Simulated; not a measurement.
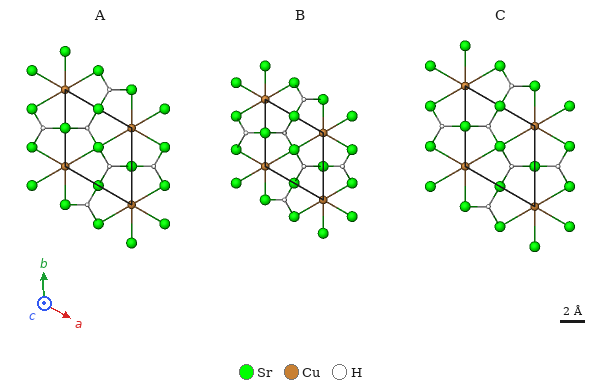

3 geometries from one relaxation of crystalline Sr3CuH2 (a generated structure, set up in P-3m1) (coarse preliminary run), in shuffled order. Style: ball-and-stick. Shown: the cell of the calculation, along the c axis.

Theory: DFT PBE, scalar-relativistic, plane waves, PAW. Set-up: plane-wave cutoff 420 eV; k-point mesh 3 × 3 × 4; occupations gaussian; smearing width 0.1 eV; no spin polarisation; cell and atoms relaxed; force threshold 0.04 eV/Å; at most 70 steps.

> Order the frames from highest to lowest energy.

B, A, C. They are steps 0, 3, 9, at +708 meV per atom, +78.1 meV per atom relative to the last. The largest moves relative to the cell, 0.61 Å, are those of H atoms. Sr and Cu stay in place. The volume changes by +26.3 %, with a = b 5.790 → 6.951 Å (+20.0 %), c 4.084 → 3.578 Å (−12.4 %). Some distances before and after: Cu–Sr 2.895 → 3.475 Å, Sr–Sr 2.895 → 3.475 Å, H–Sr 2.147 → 2.688 Å, H–Sr 3.207 → 2.689 Å. Among the angles between lasting bonds that change: Sr–H–Sr 84.8° → 80.6°. The space group (tolerance 0.01 Å) goes from P-3m1 (No. 164) to P6/mmm (No. 191). The energy falls by 708 meV per atom in 7 accepted moves (9 points after the start). Largest force component: 1.7 eV/Å at the start, 0.0012 eV/Å at the end. Pressure: 17.51 GPa at the start and 0.16 GPa at the end. At 2 points the geometry stayed and the basis and grid were re-selected for the new cell (energy shift of 14.1 meV per atom at most each time). The run took 27 s on 1 thread of Arm Neoverse V2, on a shared host, peak memory 0.39 GiB.

Limits of the set-up: the k-point mesh is coarse for a cell with partly filled bands.
